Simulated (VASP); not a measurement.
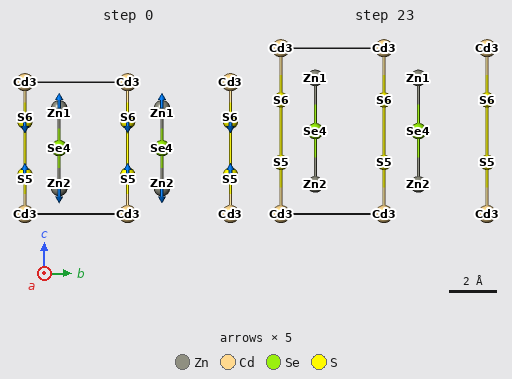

The structure of crystalline Zn2CdSeS2 (a generated structure, set up in P-6m2) before (left) and after (right) a relaxation, at one scale. The blue arrows give the displacements (the part carried along by the change of the cell is left out), 5 times their true length.

The picture is a ball-and-stick view of the cell of the calculation, repeated 1 × 2 × 1 with one cell outlined, seen along the a axis.

The run lets cell and atoms move.

These are results of Kohn-Sham DFT of a periodic cell, PBE, VASP PAW PBE potentials, recommended (VASP 6.6.1), not measurements.

Input file:
```
PREC = Normal
ENCUT = 520
EDIFF = 1E-4
ISMEAR = 0
SIGMA = 0.15
LREAL = False
LASPH = True
NELM = 60
ALGO = Fast
ISIF = 3
LWAVE = False
LCHARG = False
GGA = PE
IBRION = 2
NSW = 24
EDIFFG = -0.08
```

Launched with:
```bash
cat potpaw_PBE.64/Zn/POTCAR potpaw_PBE.64/Cd/POTCAR potpaw_PBE.64/Se/POTCAR potpaw_PBE.64/S/POTCAR > POTCAR
mpirun -np 1 vasp_std > vasp.out
```

Summarise the run.

Answer. The relaxation stopped without meeting its thresholds, so the last structure isn't shown to be converged. The largest moves relative to the cell, 0.13 Å, are those of Zn1 and Zn2. Zn2 goes along −c. Largest moves by element: Zn 0.13 Å, S 0.10 Å. Cd and Se stay in place. The drawn cell changes as follows: a = b 5.101 → 5.116 Å (+0.3 %), c 5.667 → 7.127 Å (+25.8 %); the volume changes by +26.5 %. Among the contacts that change: Zn1–Se4 1.713 → 2.288 Å, Cd3–S5 1.682 → 2.220 Å, S5–S6 2.303 → 2.687 Å, Zn1–Zn2 2.241 → 2.552 Å. The space group stays P-6m2 (No. 187). After 23 geometry steps the energy has fallen by 3981 meV per atom. Largest force component: 34 eV/Å at the start, 1.1 eV/Å at the end. The pressure goes from 91.13 to 4.61 GPa. At step 2 the optimiser overshot: the energy rose above the start, and later steps came back. The volume changes by over a tenth within one run on a fixed set of plane waves, so the end point should be relaxed again from the new cell.

Limits of the set-up: layers or molecules are held without a dispersion correction, so their spacing is unreliable.

Time and hardware: the PBE cell relaxation behind this (6 atoms in its input) lasted 5 min of wall time on one MPI rank of Intel Xeon 6975P-C (Granite Rapids). The host was shared with other jobs, which can slow a run.
